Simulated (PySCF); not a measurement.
Run report: C13H30S2Si14, NMR shielding calculation

C13H30S2Si14, computed with GIAO KT3/pcSseg-1 NMR shielding, non-relativistic, gas phase (PySCF 2.14.0).

The geometry comes from this level: GFN2-xTB. Figures and captions count atoms from 1; the log counts them from 0 in places.

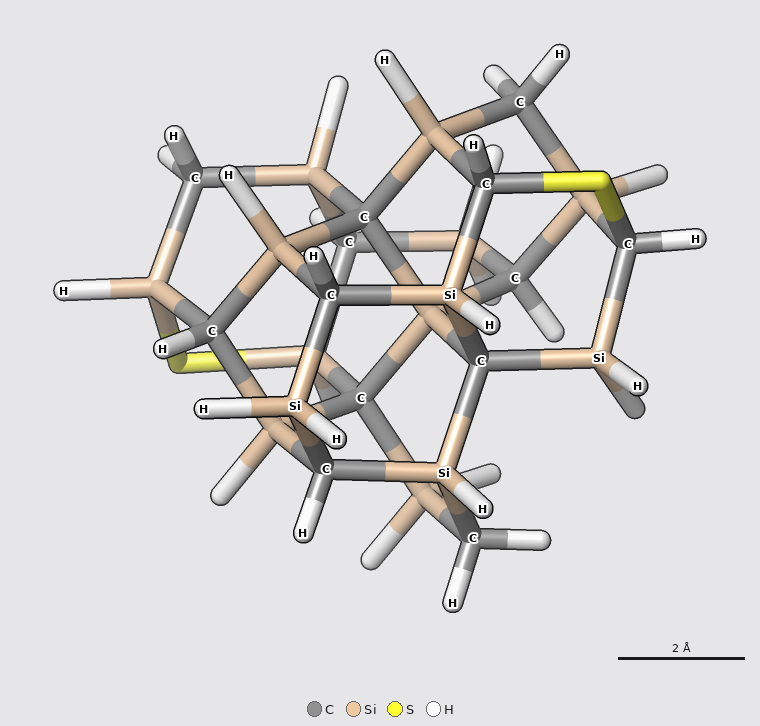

**Figure 1.** The structure as given in the input (stick view, seen at a tilt).

The input
```
{"job": {"kind": "nmr", "xc": "KT3", "basis": "pcSseg-1", "pop": false}, "charge": 0, "multiplicity": 1}
C      2.458856    -0.041383    -3.290299
C     -0.636550    -0.072250    -3.221139
C      0.934760    -0.981207    -0.711710
Si     0.934068    -0.966590    -2.623955
C     -2.144227    -1.030481    -0.744077
Si    -2.208322    -0.954606    -2.637496
C     -0.608166    -3.694172    -0.691057
C      2.432139    -0.050736     1.875565
Si     2.477405    -0.086448    -0.028432
C     -0.653115    -0.028969     1.879545
Si    -0.636142    -0.072016    -0.051987
Si     0.888509    -0.927569     2.539168
C      0.840928    -2.693300     1.835884
Si     0.931262    -2.776064    -0.070719
Si    -2.151634    -0.954974     2.572529
C     -2.068331    -2.705577     1.843142
Si    -2.159679    -2.804928    -0.064919
C      2.446664     1.687933    -0.721860
Si     2.565013     1.725159    -2.615898
C     -0.636985     1.738246    -0.709426
Si    -0.686608     1.722997    -2.611437
C      0.945881     2.577818     1.862449
Si     0.925134     2.621640    -0.048107
Si     2.471937     1.710106     2.565426
C     -2.151241     2.666832     1.830648
Si    -2.171241     2.662900    -0.068082
Si    -0.635142     1.761529     2.522023
S     -0.606784    -3.588258     2.523855
S      0.942390     2.859388    -3.463683
H      2.422241    -0.012822    -4.377060
H      3.360715    -0.582649    -3.019331
H     -0.630143    -0.059394    -4.310857
H      0.968840    -2.335544    -3.199160
H     -3.044195    -0.543980    -0.371477
H     -3.401642    -0.216907    -3.088987
H     -2.268208    -2.293031    -3.253939
H     -0.613122    -3.739668    -1.775227
H     -0.595396    -4.717924    -0.325534
H      3.308361    -0.580074     2.243347
H      3.721416    -0.780924    -0.462741
H      0.894434    -0.997317     4.020109
H      1.666621    -3.267424     2.253480
H      2.164853    -3.495308    -0.469056
H     -3.446796    -0.359669     2.186494
H     -2.108856    -1.035271     4.041564
H     -2.881722    -3.295757     2.263116
H     -3.393068    -3.532051    -0.445034
H      3.327423     2.201380    -0.339452
H      3.747145     2.448298    -3.102125
H     -1.838149     2.443671    -3.176328
H      0.960331     3.608926     2.210861
H      0.957939     4.041097    -0.481136
H      3.723509     2.399413     2.192375
H      2.426722     1.684251     4.039040
H     -3.053580     2.198358     2.212594
H     -2.164802     3.690076     2.195529
H     -3.397196     2.008198    -0.570341
H     -2.178983     4.050320    -0.565321
H     -0.661203     1.785560     4.006387
```

The first line tells a small driver script what to run in PySCF; the rest is the geometry in Å.

Launched with:
```bash
OMP_NUM_THREADS=4 python <driver script> task.json out
```

What the program printed
```
start: PBE on a coarse grid of 54049 points
cycle   1  E = -5359.0098695074  dE =  3.919e+00  |g| = 1.578e+00  |ddm| = 8.702e+00
cycle   2  E = -5357.6462720934  dE =  1.364e+00  |g| = 2.697e+00  |ddm| = 4.835e+00
cycle   3  E = -5359.4668101967  dE = -1.821e+00  |g| = 7.471e-01  |ddm| = 4.451e+00
cycle   4  E = -5359.6222181428  dE = -1.554e-01  |g| = 1.436e-01  |ddm| = 1.720e+00
cycle   5  E = -5359.6265902685  dE = -4.372e-03  |g| = 7.553e-02  |ddm| = 3.373e-01
cycle   6  E = -5359.6280894438  dE = -1.499e-03  |g| = 1.772e-02  |ddm| = 1.274e-01
cycle   7  E = -5359.6281625545  dE = -7.311e-05  |g| = 6.691e-03  |ddm| = 3.584e-02
final grid: 427623 points
cycle   8  E = -5409.4623746255  dE = -1.172e-01  |g| = 4.885e-01  |ddm| = 1.633e+00
cycle   9  E = -5409.4682806750  dE = -5.906e-03  |g| = 2.585e-01  |ddm| = 6.659e-01
cycle  10  E = -5409.4722890675  dE = -4.008e-03  |g| = 1.022e-01  |ddm| = 4.119e-01
cycle  11  E = -5409.4752570637  dE = -2.968e-03  |g| = 2.187e-02  |ddm| = 1.967e-01
cycle  12  E = -5409.4753947746  dE = -1.377e-04  |g| = 5.352e-03  |ddm| = 5.194e-02
cycle  13  E = -5409.4754022955  dE = -7.521e-06  |g| = 1.829e-03  |ddm| = 1.219e-02
cycle  14  E = -5409.4754061667  dE = -3.871e-06  |g| = 6.191e-04  |ddm| = 3.562e-03
cycle  15  E = -5409.4754017325  dE =  4.434e-06  |g| = 2.320e-04  |ddm| = 1.467e-03
cycle  16  E = -5409.4754016483  dE =  8.414e-08  |g| = 7.052e-05  |ddm| = 5.085e-04
converged SCF energy = -5409.4754016483

GIAO shielding tensors (ppm)
atom      isotropic    diamagn.    paramagn.     s11        s22        s33       span
  0 C      179.807     260.251     -80.444    168.128    179.244    192.047     23.919
  1 C      179.797     264.075     -84.278    164.200    175.594    199.596     35.396
  2 C      184.123     267.362     -83.239    179.483    182.418    190.467     10.983
  3 Si     387.497     884.407    -496.910    364.593    396.213    401.685     37.092
  4 C      188.327     265.358     -77.031    181.841    190.433    192.707     10.867
  5 Si     409.440     885.072    -475.632    390.746    392.552    445.022     54.275
  6 C      191.505     260.364     -68.859    182.264    185.905    206.346     24.082
  7 C      186.950     264.271     -77.321    179.794    185.562    195.494     15.701
  8 Si     392.219     884.436    -492.217    367.481    401.478    407.699     40.218
  9 C      186.640     266.701     -80.061    177.370    186.731    195.820     18.450
 10 Si     380.131     882.361    -502.230    359.783    385.514    395.096     35.312
 11 Si     388.639     883.736    -495.097    378.070    383.191    404.656     26.586
 12 C      170.539     259.010     -88.470    153.695    174.621    183.303     29.608
 13 Si     387.265     883.522    -496.257    358.055    390.056    413.685     55.630
 14 Si     412.800     884.240    -471.439    380.599    410.067    447.735     67.136
 15 C      173.199     258.848     -85.649    155.747    180.846    183.004     27.257
 16 Si     384.819     882.941    -498.121    353.089    390.964    410.404     57.315
 17 C      184.621     266.729     -82.109    176.221    178.760    198.882     22.661
 18 Si     373.621     882.125    -508.505    330.168    383.855    406.839     76.671
 19 C      184.282     267.643     -83.361    172.007    185.015    195.825     23.819
 20 Si     375.427     882.623    -507.196    327.249    391.248    407.785     80.537
 21 C      188.742     263.838     -75.096    179.120    185.624    201.482     22.361
 22 Si     390.553     882.947    -492.393    370.490    394.627    406.543     36.052
 23 Si     410.952     883.332    -472.380    387.982    396.497    448.377     60.395
 24 C      190.363     258.890     -68.527    186.145    190.162    194.781      8.636
 25 Si     410.829     885.087    -474.258    375.131    404.291    453.066     77.935
 26 Si     387.789     884.494    -496.705    360.065    399.258    404.043     43.978
 27 S      485.766    1056.039    -570.273    362.415    507.071    587.812    225.397
 28 S      697.489    1063.526    -366.037    644.097    684.140    764.230    120.133
 29 H       31.549      30.529       1.021     27.407     27.787     39.454     12.047
 30 H       31.238      32.190      -0.952     26.196     29.708     37.809     11.613
 31 H       31.879      31.788       0.091     26.230     28.809     40.599     14.370
 32 H       26.289      32.231      -5.942     21.942     25.886     31.038      9.095
 33 H       31.355      36.900      -5.546     27.806     28.325     37.934     10.128
 34 H       27.147      30.273      -3.126     23.504     24.063     33.875     10.371
 35 H       27.197      30.404      -3.208     23.061     25.712     32.816      9.755
 36 H       31.256      33.898      -2.641     25.922     30.171     37.677     11.755
 37 H       31.181      30.518       0.663     24.796     27.824     40.924     16.127
 38 H       32.037      32.586      -0.549     27.035     27.931     41.146     14.111
 39 H       26.565      33.896      -7.331     22.659     24.915     32.122      9.463
 40 H       26.700      32.518      -5.818     22.862     24.689     32.550      9.688
 41 H       30.870      32.523      -1.653     24.960     28.860     38.790     13.830
 42 H       26.663      32.053      -5.390     22.920     24.311     32.759      9.839
 43 H       26.838      32.145      -5.307     23.384     25.544     31.585      8.201
 44 H       27.316      30.795      -3.479     23.100     24.939     33.909     10.809
 45 H       30.809      30.171       0.638     25.085     27.274     40.067     14.981
 46 H       26.563      30.196      -3.632     22.375     23.690     33.625     11.250
 47 H       31.206      33.256      -2.049     24.421     29.806     39.392     14.971
 48 H       26.191      28.868      -2.677     21.982     22.893     33.696     11.714
 49 H       26.386      30.424      -4.038     22.478     24.590     32.089      9.612
 50 H       32.027      31.332       0.695     26.567     27.612     41.902     15.334
 51 H       26.049      32.799      -6.750     21.566     25.192     31.389      9.823
 52 H       26.990      29.444      -2.454     22.989     24.155     33.825     10.836
 53 H       27.101      29.166      -2.064     23.630     23.901     33.773     10.143
 54 H       31.385      32.103      -0.718     26.241     29.194     38.721     12.480
 55 H       31.840      29.331       2.509     26.752     27.711     41.057     14.304
 56 H       27.198      31.828      -4.630     23.334     26.223     32.037      8.702
 57 H       27.348      30.749      -3.402     22.433     25.789     33.821     11.389
 58 H       26.734      31.627      -4.893     23.595     24.027     32.580      8.984
```

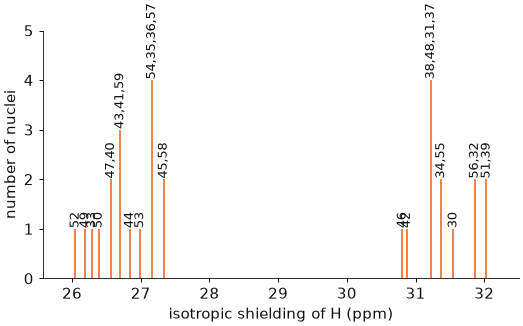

**Figure 2.** Isotropic shieldings of the hydrogen nuclei in this fixed geometry, labelled by atom number; shielding grows to the right, so chemical shift grows to the left. The least shielded is H52 (26.0 ppm), the most shielded H39 (32.0 ppm).

Results in brief

```csv
quantity,value
outcome,converged
total energy,−5409.475402 hartree
HOMO,−4.86 eV
LUMO,−1.20 eV
dipole moment,0.74 D
"isotropic shielding, C",170.5 to 191.5 ppm
"isotropic shielding, Si",373.6 to 412.8 ppm
"isotropic shielding, S",485.8 to 697.5 ppm
"isotropic shielding, H",26.0 to 32.0 ppm
hardware,"4 CPU threads, shared host"
wall time,58 s (CPU time 3.3 min)
peak memory,2.5 GiB
```

Hardware: 4 threads of Arm Neoverse V1. The machine was shared with other jobs.
